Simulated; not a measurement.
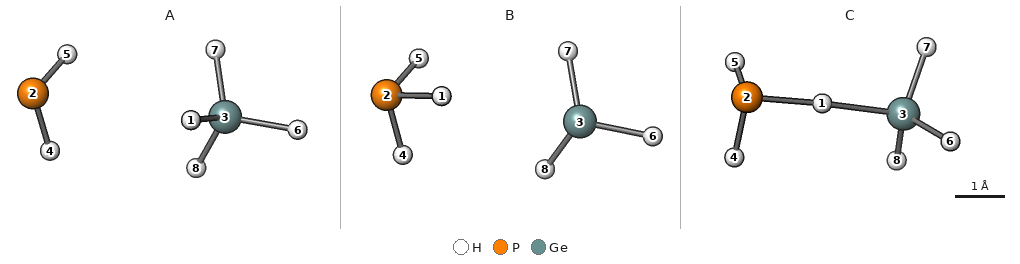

Three geometries of GePH$_{6}$ (multiplicity 2): a saddle point and the two minima that it joins, in shuffled order. The picture is a ball-and-stick view, seen at a tilt. Sticks join atoms that are closer than about 1.2 times the sum of their covalent radii (a little more with hydrogen).

Stationary points at PBE0-D4/def2-TZVP, single-point energies with CCSD(T)/CBS, wB97M-V, r2SCAN-D4 (def2-TZVPP where no basis is named). The energies are electronic, without zero-point or thermal terms, and both ends are the minima reached downhill from the saddle, with any fragments still in contact. CCSD(T)/CBS stands for a frozen-core estimate: MP2 correlation extrapolated from def2-TZVPP and def2-QZVPP, CCSD(T) minus MP2 from the smaller set.

### Identify the saddle point and describe the reaction.

Frame C is the saddle point. Counted by bonded pieces, B holds GeH₃ + PH₃ and A holds GeH₄ + PH₂. From B over the saddle to A, a bond forms: H1–Ge3 (3.31 → 1.87 → 1.53 Å). A bond breaks: H1–P2 (1.42 → 1.62 → 3.40 Å). The saddle has one imaginary mode, 801i cm⁻¹. With CCSD(T)/CBS the barrier is 0.28 eV from B and 0.42 eV from A, and A lies 0.15 eV below B.

```
      level  barrier from B (eV)  barrier from A (eV)  A less B (eV)
CCSD(T)/CBS                 0.28                 0.42          −0.15
    wB97M-V                 0.31                 0.35          −0.04
  r2SCAN-D4                 0.09                 0.19          −0.10
```

Against CCSD(T)/CBS, wB97M-V comes closest on the barrier from B (+0.03 eV) and r2SCAN-D4 misses most (−0.19 eV).

Limits of the set-up: the start holds two separate molecules, 3.1 Å apart at their closest, whose relative position is a soft coordinate.

Wall time of the runs with 8 atoms in the input, where recorded: r2SCAN-D4/def2-TZVPP (3 runs), 5.5 to 6 s each; wB97M-V/def2-TZVPP (3 runs), 11 to 12 s each; PBE0-D4/def2-TZVP vibrational analysis (3 runs), 1.8 min each. They ran on 4 threads of Intel Xeon at 2.5 GHz. Launch command: `dft run in.yaml --threads 4 --pin off --events-out ev --progress --plain --max-ram 9574MiB`. Each time covers all that its run computed. The hosts were shared with other jobs. The program was a development build.
